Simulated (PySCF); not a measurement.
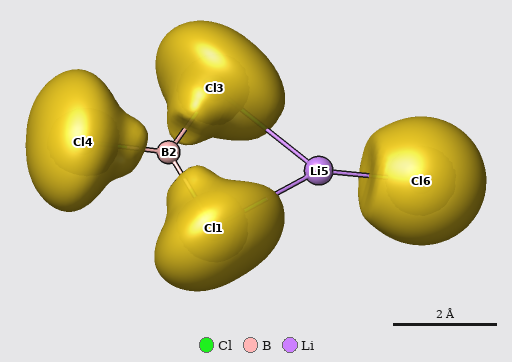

Figure 1: BCl4Li. Isosurface of the ELF at 0.75 (yellow), seen at an oblique angle. Core shells and regions of very low density are left out.

Geometry: PBE0-D3(BJ)/def2-SVPD.

Computed with PySCF, wB97M-D3(BJ)/def2-SVPD, SCF density, gas phase.

```xyz
6

Cl    0.6500    1.2301   -0.9561
B     0.0501   -0.1269   -0.0140
Cl   -1.2815    0.1892    1.0881
Cl    0.7370   -1.6987   -0.1642
Li   -1.1683    2.6321    0.2459
Cl   -1.9961    4.5001    0.4692
```

What do the ELF domains correspond to?

Answer. The ELF exceeds this value in three regions on Cl in which the atom's valence shell and bonds are merged and one region wrapped around Cl (its valence shell).

Values along some short contacts:
B–Cl (1.72 Å): the ELF peaks at about 0.90 between the atoms (a polar covalent bond). Li–Cl (2.06 Å): the ELF peaks at about 0.90 in the valence shell of Cl, 0.8 Å from its nucleus, and falls to about 0.10 next to Li: a closed-shell, largely ionic contact.

The PySCF run behind this (6 atoms in its input) took 27 s on one thread of Arm Neoverse V2, with a peak memory of 0.6 GiB. The host was shared with other jobs, which can slow a run.
